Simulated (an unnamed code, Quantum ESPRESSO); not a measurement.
# Lattice dynamics of BP (F-43m) in two programs, part 2 of 4

Aim: the phonon dispersion of BP (F-43m), checked by a second program.

Quantum ESPRESSO 7.5; DFT LDA, scalar-relativistic, plane waves, GBRV ultrasoft pseudopotentials.

So far. Step 2 (A probe with smearing): A gap of 1.3 eV opens on this mesh, so the crystal is taken as an insulator; the start stands at -4.8 GPa. Step 4 (Self-consistent run for the response): The cell stands at -0.01 GPa, close enough for phonons. The relaxed cell has a = 4.493 Å (conventional setting).

## Step 5: Phonons on a q mesh

Linear response treats each wavevector in the unit cell, with no supercell; the 4×4×4 mesh fixes the range of the force constants to be had.

ph.in reads:

```
phonons
 &inputph
    prefix='x',
    outdir='./tmp',
    fildyn='x.dyn',
    tr2_ph=1.0d-18,
    epsil=.true.,
    ldisp=.true.,
    nq1=4,
    nq2=4,
    nq3=4,
 /
```

The run is started by

```
OMP_NUM_THREADS=1 mpirun -n 2 ph.x -nk 2 -in ph.in > ph.out
```

Numbers of over 12 decimals in the logs are rounded to 6 here.

The program printed:

```text
[banners, grids, parts of the stress and lines that vanish by symmetry left out]
[banner, memory and clock lines left out]
Program PHONON v.7.5

[...]
Exchange-correlation= PZ
                           (   1   1   0   0   0   0   0)
[...]
(   8 q-points):
[...]
kinetic-energy cut-off    =      40.0000  Ry
     charge density cut-off    =     240.0000  Ry
     convergence threshold     =      1.0E-18
[...]
Exchange-correlation= PZ
                           (   1   1   0   0   0   0   0)
[...]
q = (   0.0000000   0.0000000   0.0000000 )
     25 Sym.Ops. (with q -> -q+G )
     G cutoff =  438.3283  (   9577 G-vectors)     FFT grid: ( 30, 30, 30)
     G cutoff =  292.2189  (   5209 G-vectors)  smooth grid: ( 25, 25, 25)
     number of k points=    29
[...]
Mode symmetry, T_d (-43m)  point group:
[...]
Dielectric constant
[...]
End of electric fields calculation
          Dielectric constant in cartesian axis
          (       9.519514720      -0.000000000       0.000000000 )
          (      -0.000000000       9.519514720      -0.000000000 )
          (       0.000000000      -0.000000000       9.519514720 )
          Effective charges (d Force / dE) in cartesian axis without acoustic sum rule applied (asr)
           atom    1  B     Mean Z*:       -0.65933
      Ex  (       -0.65933        0.00000        0.00000 )
      Ey  (       -0.00000       -0.65933       -0.00000 )
      Ez  (        0.00000        0.00000       -0.65933 )
           atom    2  P     Mean Z*:        0.58713
      Ex  (        0.58713       -0.00000        0.00000 )
      Ey  (       -0.00000        0.58713        0.00000 )
      Ez  (        0.00000        0.00000        0.58713 )
          Effective charges Sum: Mean:       -0.07221
[...]
Effective charges (d Force / dE) in cartesian axis with asr applied:
           atom    1  B     Mean Z*:       -0.62323
[...]
atom    2  P     Mean Z*:        0.62323
[...]
Representation #   1 modes #   1   2   3
[...]
End of self-consistent calculation
     Convergence has been achieved
     Representation #   2 modes #   4   5   6
[...]
End of self-consistent calculation
     Convergence has been achieved
[...]
Dielectric constant in cartesian axis
          (       9.519514720      -0.000000000       0.000000000 )
          (      -0.000000000       9.519514720      -0.000000000 )
          (       0.000000000      -0.000000000       9.519514720 )
          Effective charges (d Force / dE) in cartesian axis without acoustic sum rule applied (asr)
           atom    1  B     Mean Z*:       -0.65933
      Ex  (       -0.65933        0.00000        0.00000 )
      Ey  (       -0.00000       -0.65933       -0.00000 )
      Ez  (        0.00000        0.00000       -0.65933 )
           atom    2  P     Mean Z*:        0.58713
      Ex  (        0.58713       -0.00000        0.00000 )
      Ey  (       -0.00000        0.58713        0.00000 )
      Ez  (        0.00000        0.00000        0.58713 )
          Effective charges Sum: Mean:       -0.07221
[...]
Effective charges (d Force / dE) in cartesian axis with asr applied:
           atom    1  B     Mean Z*:       -0.62323
[...]
atom    2  P     Mean Z*:        0.62323
[...]
Effective charges (d P / du) in cartesian axis
[...]
q = (    0.000000000   0.000000000   0.000000000 )
[...]
freq (    1) =      -0.156562 [THz] =      -5.222343 [cm-1]
     freq (    2) =      -0.156562 [THz] =      -5.222343 [cm-1]
     freq (    3) =      -0.156562 [THz] =      -5.222343 [cm-1]
     freq (    4) =      24.602013 [THz] =     820.634817 [cm-1]
     freq (    5) =      24.602013 [THz] =     820.634817 [cm-1]
     freq (    6) =      24.602013 [THz] =     820.634817 [cm-1]
[...]
Mode symmetry, T_d (-43m)  point group:
     freq (   1-   3) =         -5.2  [cm-1]   --> T_2  G_15 P_4   I+R
     freq (   4-   6) =        820.6  [cm-1]   --> T_2  G_15 P_4   I+R
[...]
Mode symmetry, C_3v (3m)   point group:
[...]
Representation #   1 mode #   1
[...]
End of self-consistent calculation
     Convergence has been achieved
     Representation #   2 mode #   2
[...]
End of self-consistent calculation
     Convergence has been achieved
     Representation #   3 modes #   3   4
[...]
Convergence has been achieved
     Representation #   4 modes #   5   6
[...]
Convergence has been achieved
[...]
q = (   -0.250000000   0.250000000  -0.250000000 )
[...]
freq (    1) =       5.333455 [THz] =     177.904918 [cm-1]
     freq (    2) =       5.333455 [THz] =     177.904918 [cm-1]
     freq (    3) =      10.539331 [THz] =     351.554228 [cm-1]
     freq (    4) =      23.812980 [THz] =     794.315513 [cm-1]
     freq (    5) =      23.812980 [THz] =     794.315513 [cm-1]
     freq (    6) =      24.270189 [THz] =     809.566367 [cm-1]
[...]
Mode symmetry, C_3v (3m)   point group:
     freq (   1-   2) =        177.9  [cm-1]   --> E    L_3
     freq (   3-   3) =        351.6  [cm-1]   --> A_1  L_1
     freq (   4-   5) =        794.3  [cm-1]   --> E    L_3
     freq (   6-   6) =        809.6  [cm-1]   --> A_1  L_1
[...]
Mode symmetry, C_3v (3m)   point group:
[...]
Representation #   1 mode #   1
[...]
Convergence has been achieved
     Representation #   2 mode #   2
[...]
Convergence has been achieved
     Representation #   3 modes #   3   4
[...]
Convergence has been achieved
     Representation #   4 modes #   5   6
[...]
Convergence has been achieved
[...]
q = (    0.500000000  -0.500000000   0.500000000 )
[...]
freq (    1) =       6.660301 [THz] =     222.163712 [cm-1]
     freq (    2) =       6.660301 [THz] =     222.163712 [cm-1]
[...]
Mode symmetry, C_3v (3m)   point group:
     freq (   1-   2) =        222.2  [cm-1]   --> E    L_3
     freq (   3-   3) =        517.1  [cm-1]   --> A_1  L_1
     freq (   4-   4) =        774.3  [cm-1]   --> A_1  L_1
     freq (   5-   6) =        782.0  [cm-1]   --> E    L_3
[...]
Mode symmetry, C_2v (mm2)  point group:
[...]
Convergence has been achieved
[...]
Convergence has been achieved
[...]
Convergence has been achieved
[...]
Convergence has been achieved
[...]
q = (    0.000000000   0.500000000   0.000000000 )
[...]
Mode symmetry, C_2v (mm2)  point group:
     freq (   1-   1) =        239.7  [cm-1]   --> B_1  D_3  S_3
     freq (   2-   2) =        239.7  [cm-1]   --> B_2  D_4  S_4
     freq (   3-   3) =        367.6  [cm-1]   --> A_1  D_1  S_1
     freq (   4-   4) =        765.1  [cm-1]   --> B_1  D_3  S_3
     freq (   5-   5) =        765.1  [cm-1]   --> B_2  D_4  S_4
     freq (   6-   6) =        822.9  [cm-1]   --> A_1  D_1  S_1
[...]
Mode symmetry, C_s (m)     point group:
[...]
q = (    0.750000000  -0.250000000   0.750000000 )
[...]
Mode symmetry, C_s (m)     point group:
     freq (   1-   1) =        282.8  [cm-1]   --> A''
     freq (   2-   2) =        366.5  [cm-1]   --> A'
     freq (   3-   3) =        464.5  [cm-1]   --> A'
     freq (   4-   4) =        717.6  [cm-1]   --> A'
     freq (   5-   5) =        746.0  [cm-1]   --> A''
     freq (   6-   6) =        804.2  [cm-1]   --> A'
[...]
Mode symmetry, C_s (m)     point group:
[...]
q = (    0.500000000   0.000000000   0.500000000 )
[...]
Mode symmetry, C_s (m)     point group:
     freq (   1-   1) =        261.5  [cm-1]   --> A''
     freq (   2-   2) =        356.8  [cm-1]   --> A'
     freq (   3-   3) =        418.2  [cm-1]   --> A'
     freq (   4-   4) =        729.4  [cm-1]   --> A'
     freq (   5-   5) =        757.8  [cm-1]   --> A''
     freq (   6-   6) =        806.1  [cm-1]   --> A'
[...]
Mode symmetry, D_2d (-42m) point group:
[...]
Representation #   3 modes #   3   4
[...]
Convergence has been achieved
     Representation #   4 modes #   5   6
[...]
Convergence has been achieved
[...]
q = (    0.000000000  -1.000000000   0.000000000 )
[...]
freq (    5) =      21.844017 [THz] =     728.637977 [cm-1]
     freq (    6) =      24.079657 [THz] =     803.210894 [cm-1]
[...]
Mode symmetry, D_2d (-42m) point group:
     freq (   1-   2) =        310.5  [cm-1]   --> E    X_5  W_3
     freq (   3-   3) =        536.0  [cm-1]   --> A_1  X_1  W_1
     freq (   4-   5) =        728.6  [cm-1]   --> E    X_5  W_3
     freq (   6-   6) =        803.2  [cm-1]   --> B_2  X_3  W_2
[...]
Mode symmetry, S_4 (-4)    point group:
[...]
Convergence has been achieved
[...]
Convergence has been achieved
[...]
Convergence has been achieved
[...]
Convergence has been achieved
     Representation #   5 mode #   5
[...]
End of self-consistent calculation
     Convergence has been achieved
     Representation #   6 mode #   6
[...]
End of self-consistent calculation
     Convergence has been achieved
[...]
q = (   -0.500000000  -1.000000000   0.000000000 )
[...]
freq (    1) =      11.066472 [THz] =     369.137772 [cm-1]
     freq (    2) =      12.462354 [THz] =     415.699399 [cm-1]
     freq (    3) =      13.311060 [THz] =     444.009184 [cm-1]
     freq (    4) =      20.490763 [THz] =     683.498275 [cm-1]
     freq (    5) =      21.840670 [THz] =     728.526323 [cm-1]
     freq (    6) =      23.991898 [THz] =     800.283561 [cm-1]
[...]
Mode symmetry, S_4 (-4)    point group:
     freq (   1-   1) =        369.1  [cm-1]   --> E*   W_2
     freq (   2-   2) =        415.7  [cm-1]   --> B    W_3
     freq (   3-   3) =        444.0  [cm-1]   --> A    W_1
     freq (   4-   4) =        683.5  [cm-1]   --> E    W_4
     freq (   5-   5) =        728.5  [cm-1]   --> B    W_3
     freq (   6-   6) =        800.3  [cm-1]   --> E*   W_2
```

This step gave:

```yaml
miss_of_the_charge_sum_rule: 0.07220 e
largest_acoustic_frequency_at_the_zone_centre_before_the_sum_rule: -5.22 cm⁻¹
highest_optical_zone_centre_mode_no_lo_to_term: 820.6 cm⁻¹
lowest_optical_zone_centre_mode: 820.6 cm⁻¹
mean_high_frequency_dielectric_constant: 9.520
largest_born_charge_in_size_third_of_the_trace: 0.6593 e
lowest_mode_on_the_q_mesh_acoustic_ones_at_the_zone_centre_apart: 177.9 cm⁻¹
```

Frequencies (cm⁻¹) at each irreducible wavevector; negative means imaginary. Frequencies by wavevector:

| q (fractions) | star | mode 1 | mode 2 | mode 3 | mode 4 | mode 5 | mode 6 |
| --- | --- | --- | --- | --- | --- | --- | --- |
| 0 0 0 | 1 | -5.22 | -5.22 | -5.22 | 820.6 | 820.6 | 820.6 |
| 0 0 0.25 | 8 | 177.9 | 177.9 | 351.6 | 794.3 | 794.3 | 809.6 |
| 0 0 -0.5 | 4 | 222.2 | 222.2 | 517.1 | 774.3 | 782 | 782 |
| 0 0.25 0.25 | 6 | 239.7 | 239.7 | 367.6 | 765.1 | 765.1 | 822.9 |
| 0 0.25 -0.5 | 24 | 282.8 | 366.5 | 464.5 | 717.6 | 746 | 804.2 |
| 0 0.25 -0.25 | 12 | 261.5 | 356.8 | 418.2 | 729.4 | 757.8 | 806.1 |
| 0 -0.5 -0.5 | 3 | 310.5 | 310.5 | 536 | 728.6 | 728.6 | 803.2 |
| 0.25 -0.5 -0.25 | 6 | 369.1 | 415.7 | 444 | 683.5 | 728.5 | 800.3 |

Born charge (rows field, columns displacement), before the sum rule (e), principal values of the symmetric part by kind of site:

| atom | atoms with these values | low | middle | high | mean |
| --- | --- | --- | --- | --- | --- |
| B1 | 1 | -0.6593 | -0.6593 | -0.6593 | -0.6593 |
| P2 | 1 | 0.5871 | 0.5871 | 0.5871 | 0.5871 |

In full for P2:

```
0.5871 0.0000 0.0000
0.0000 0.5871 0.0000
0.0000 0.0000 0.5871
```

High-frequency dielectric tensor:

```
9.52 0.00 0.00
0.00 9.52 0.00
0.00 0.00 9.52
```

The acoustic modes at Γ come out as far as 5.2 cm⁻¹ from zero, where they should vanish, a small numerical error; the Born charges miss their sum rule by 0.072 e, too much: mesh or cutoff is short for the field response.

## Step 6: Fourier transform to real space

The dynamical matrices of the mesh are Fourier-transformed to force constants in real space, after the long-range dipole part is taken out.

q2r.in reads:

```
 &input
    fildyn='x.dyn',
    zasr='crystal',
    flfrc='x.fc',
 /
```

The run is started by

```
q2r.x < q2r.in > q2r.out
```

The program printed:

```text
[banners, grids, parts of the stress and lines that vanish by symmetry left out]
[banner, memory and clock lines left out]
Program Q2R v.7.5

  reading grid info from file x.dyn0

  reading force constants from file x.dyn1
 macroscopic fields = T
   9.51951  -0.00000   0.00000
  -0.00000   9.51951  -0.00000
[...]
na=            1
[...]
na=            2
[...]
-0.00000   0.58713   0.00000
   0.00000   0.00000   0.58713
  Norm of the difference between old and new effective charges:    0.088435
  alpha Ewald:    1.826368
  nqs=            1
 q=   0.00000000  0.00000000  0.00000000
  reading force constants from file x.dyn2
  alpha Ewald:    1.826368
  nqs=            8
 q=  -0.25000000  0.25000000 -0.25000000
[...]
reading force constants from file x.dyn7
  alpha Ewald:    1.826368
  nqs=            3
[...]
reading force constants from file x.dyn8
  alpha Ewald:    1.826368
  nqs=            6
[...]
q=   0.00000000 -0.50000000 -1.00000000
 q=   0.00000000  0.50000000 -1.00000000

      q-space grid ok, #points =   64

      fft-check success (sum of imaginary terms < 10^-12)
```

## Step 7: Interpolated phonon bands

From the force constants any wavevector is cheap; points of the mesh come back as solved, but for the sum rule and, in polar crystals, the LO-TO term at Γ; the rest is interpolation.

matdyn.in reads:

```
 &input
    asr='crystal',
    flfrc='x.fc',
    flfrq='x.freq',
    flvec='x.modes',
    q_in_band_form=.true.,
    q_in_cryst_coord=.true.,
 /
8
  0.0000000   0.0000000   0.0000000  12  ! GAMMA
 -0.0000000   0.5000000   0.5000000  12  ! X
 -0.0000000   0.6250000   0.3750000   1  ! U
 -0.3750000   0.3750000   0.0000000  12  ! K
  0.0000000   0.0000000   0.0000000  12  ! GAMMA
  0.0000000   0.5000000   0.0000000  12  ! L
 -0.2500000   0.5000000   0.2500000  12  ! W
 -0.0000000   0.5000000   0.5000000   1  ! X
```

The run is started by

```
matdyn.x -in matdyn.in > matdyn.out
```

The program printed:

```text
[banner, memory and clock lines left out]
Program MATDYN v.7.5

 mass for atomic type   1 not given; uses mass from file x.fc
 mass for atomic type   2 not given; uses mass from file x.fc
 Norm of the difference between old and new effective charges:    1.336e-17

 Norm of the difference between old and new force-constants:   2.17974e-05
```

This step gave:

* lowest frequency on the path: 0 cm⁻¹

Matdyn.x, sum rule crystal. Phonon branches along the path, in cm⁻¹:

| point | branch 1 | branch 2 | branch 3 | branch 4 | branch 5 | branch 6 |
| --- | --- | --- | --- | --- | --- | --- |
| Γ | 0 | 0 | 0 | 821 | 821 | 827 |
| X | 310 | 310 | 536 | 729 | 729 | 803 |
| U | 308 | 404 | 479 | 692 | 733 | 807 |
| jump to K | 308 | 404 | 479 | 692 | 733 | 807 |
| Γ | 0 | 0 | 0 | 821 | 821 | 827 |
| L | 222 | 222 | 517 | 774 | 782 | 782 |
| W | 369 | 416 | 444 | 684 | 728 | 800 |
| X | 310 | 310 | 536 | 729 | 729 | 803 |

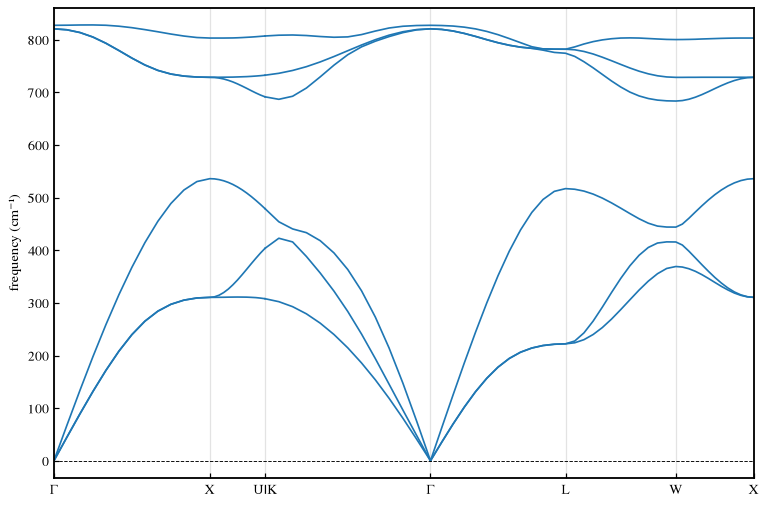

Phonon branches along the path.

All branches are real along the path.

## Step 8: Sums over the zone

Sums over the zone need many more wavevectors than were solved, so the interpolation is sampled on a dense mesh.

matdyn.in reads:

```
 &input
    asr='crystal',
    flfrc='x.fc',
    dos=.true.,
    fldos='x.dos',
    nk1=17,
    nk2=17,
    nk3=17,
    deltaE=1.0,
 /
```

The run is started by

```
matdyn.x -in matdyn.in > matdyn.out
```

The program printed:

```text
[banner, memory and clock lines left out]
Program MATDYN v.7.5

 mass for atomic type   1 not given; uses mass from file x.fc
 mass for atomic type   2 not given; uses mass from file x.fc
 Norm of the difference between old and new effective charges:    1.336e-17

 Norm of the difference between old and new force-constants:   2.17974e-05
```

This step gave:

```
share of modes beyond 3i cm⁻¹ on the dense interpolated mesh : 0
zero-point energy per atom                                   : 102.7 meV
heat capacity at 300 K                                       : 14.49 J/(mol atoms K)
vibrational entropy at 300 K                                 : 9.893 J/(mol atoms K)
```

The phonon density of states has structure finer than the step of the table below, so its rows give means over 50 cm⁻¹, whole bins alone (the curve runs from 0 to 825 cm⁻¹). Peaks (cm⁻¹: height): total 310.0: 0.0169, 735.0: 0.0312, 805.0: 0.117; B 735.0: 0.0257, 805.0: 0.103; P 310.0: 0.0137, 465.0: 0.0136, 735.0: 0.00546, 805.0: 0.0139.

Tetrahedra. The phonon density of states by wavenumber; means over each step; values in 1/cm⁻¹/cell:

| wavenumber (cm⁻¹) | total | B | P |
| --- | --- | --- | --- |
| 50 | 1.1e-4 | 2.9e-5 | 8.0e-5 |
| 100 | 5.7e-4 | 1.4e-4 | 4.3e-4 |
| 150 | 0.00154 | 3.7e-4 | 0.00116 |
| 200 | 0.00418 | 9.7e-4 | 0.00320 |
| 250 | 0.00999 | 0.00217 | 0.00783 |
| 300 | 0.0134 | 0.00254 | 0.0108 |
| 350 | 0.00908 | 0.00146 | 0.00762 |
| 400 | 0.00659 | 9.1e-4 | 0.00568 |
| 450 | 0.00979 | 6.6e-4 | 0.00912 |
| 500 | 0.00473 | 1.7e-4 | 0.00456 |
| 550 | 9.5e-5 | 5.0e-7 | 9.4e-5 |
| 600 | 0 | 0 | 0 |
| 650 | 0 | 0 | 0 |
| 700 | 0.00876 | 0.00816 | 6.0e-4 |
| 750 | 0.0239 | 0.0195 | 0.00448 |
| 800 | 0.0269 | 0.0227 | 0.00428 |

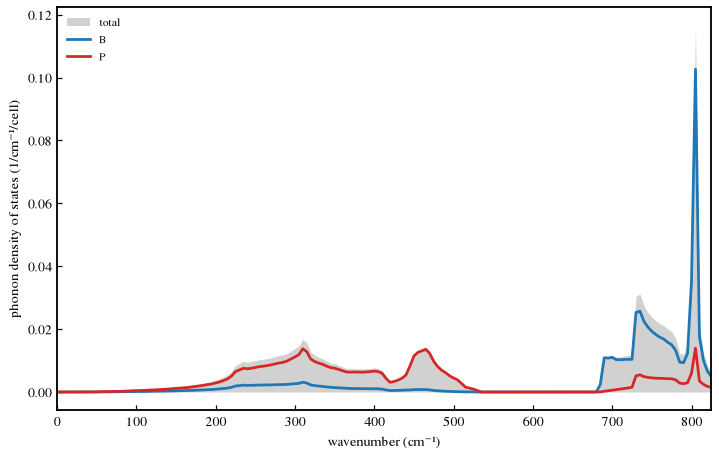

Phonon density of states, plotted against wavenumber.

Harmonic thermodynamic functions per atom, summed over the density of states scaled to three modes an atom; melting is ignored. Thermodynamic functions:

| T (K) | F_vib (meV/atom) | S (J/mol-atom/K) | C_V (J/mol-atom/K) |
| --- | --- | --- | --- |
| 0 | 102.7 | 0 | 0 |
| 50 | 102.7 | 0.099 | 0.373 |
| 100 | 102.4 | 1.034 | 2.928 |
| 200 | 99.39 | 5.066 | 9.361 |
| 300 | 91.65 | 9.893 | 14.49 |
| 400 | 78.94 | 14.56 | 17.84 |
| 500 | 61.63 | 18.78 | 19.92 |
| 600 | 40.18 | 22.54 | 21.25 |
| 700 | 15.05 | 25.88 | 22.13 |
| 800 | -13.35 | 28.88 | 22.74 |
| 900 | -44.71 | 31.59 | 23.17 |
| 1000 | -78.74 | 34.04 | 23.49 |

At 300 K the heat capacity has reached 58 % of the Dulong-Petit value.

## Step 9: Zone-centre analysis

A rigid shift of the crystal must cost nothing, but grids and finite bases break this; the acoustic sum rule is imposed before the matrix is diagonalised again. With Born charges the intensities follow, and the static dielectric tensor.

dynmat.in reads:

```
 &input
    fildyn='x.dyn1',
    asr='simple',
    fileig='dynmat.eig',
    lperm=.true.,
 /
```

The run is started by

```
dynmat.x -in dynmat.in > dynmat.out
```

The program printed:

```text
[banner, memory and clock lines left out]
Program DYNMAT v.7.5

     Reading Dynamical Matrix from file x.dyn1
     ...Force constants read
     ...epsilon and Z* read
     A direction for q was not specified:TO-LO splitting will be absent

     Polarizability (A^3 units)
     multiply by 0.260428 for Clausius-Mossotti correction
        15.376958   -0.000000    0.000000
        -0.000000   15.376958   -0.000000
         0.000000   -0.000000   15.376958

     IR activities are in (D/A)^2/amu units

# mode   [cm-1]    [THz]      IR
    1     -0.00   -0.0000    0.0000
    2      0.00    0.0000    0.0000
    3      0.00    0.0000    0.0000
    4    820.69   24.6037    1.1183
    5    820.69   24.6037    1.1183
    6    820.69   24.6037    1.1183

Electronic dielectric permittivity tensor (relative, adimensional)
         9.519515   -0.000000    0.000000
        -0.000000    9.519515   -0.000000
         0.000000   -0.000000    9.519515

 ... with zone-center polar mode contributions
         9.675642    0.000000    0.000000
         0.000000    9.675642    0.000000
         0.000000    0.000000    9.675642
```

Numbers from this step:

| Property | Result |
| --- | --- |
| highest optical zone-centre mode (no LO-TO term) | 820.7 cm⁻¹ |
| lowest optical zone-centre mode | 820.7 cm⁻¹ |
| mean static dielectric constant | 9.676 |

Unit eigenvectors of the mass-weighted matrix after the sum rule; no LO-TO term. The modes at Γ (shares of kinetic energy by element, %):

| mode | frequency (cm⁻¹) | symmetry | B % | P % |
| --- | --- | --- | --- | --- |
| 1 | 0.0 | acoustic | 26 | 74 |
| 2 | 0.0 | acoustic | 26 | 74 |
| 3 | 0.0 | acoustic | 26 | 74 |
| 4 | 820.7 | T2 | 74 | 26 |
| 5 | 820.7 | T2 | 74 | 26 |
| 6 | 820.7 | T2 | 74 | 26 |

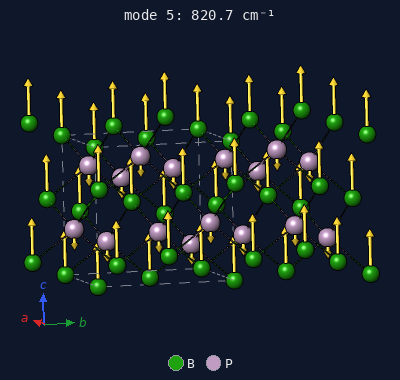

Displacement patterns of mode 5 at Γ; arrows are exaggerated. Bonds to atoms that aren't drawn are left out. 2×2×1 conventional cells are drawn. Some periodic images of atoms are drawn too.

Degenerate modes summed, no LO-TO term. Infrared lines, with heights relative to the strongest:

| position (cm⁻¹) | lines merged | label | IR intensity, relative |
| --- | --- | --- | --- |
| 821 | 3 | T2 | 100 |

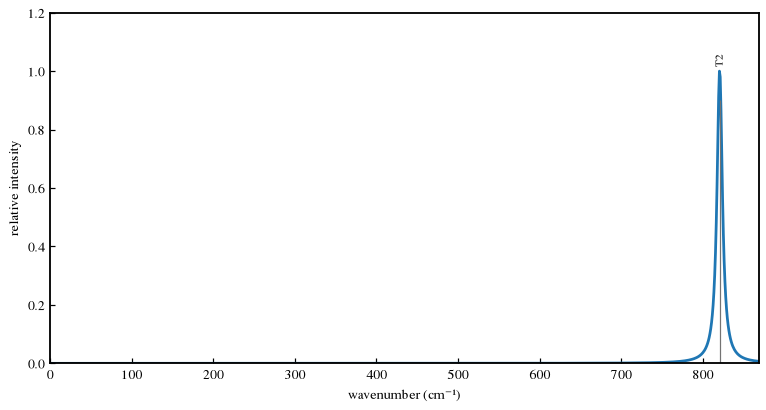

The infrared spectrum, broadened with Lorentzians of width 8 cm⁻¹; bars mark the lines.

Static dielectric tensor (ions relaxed, fixed cell):

```
9.68 0.00 0.00
0.00 9.68 0.00
0.00 0.00 9.68
```

The rule moves no optical mode by more than 0.1 cm⁻¹.

(Part 2 of 4 ends here.)

[Host names and launcher messages were left out of these logs when they were recorded.]

[Logs are printed without paths, hosts, clocks, repeated set-up lines and the standing remarks that a program may print on its own settings, such as how far it seeks lower states.]

[Hosts, paths, dates, database ids (printed as entryN), source tags and the programs' standing remarks are cut or masked in the printed files.]
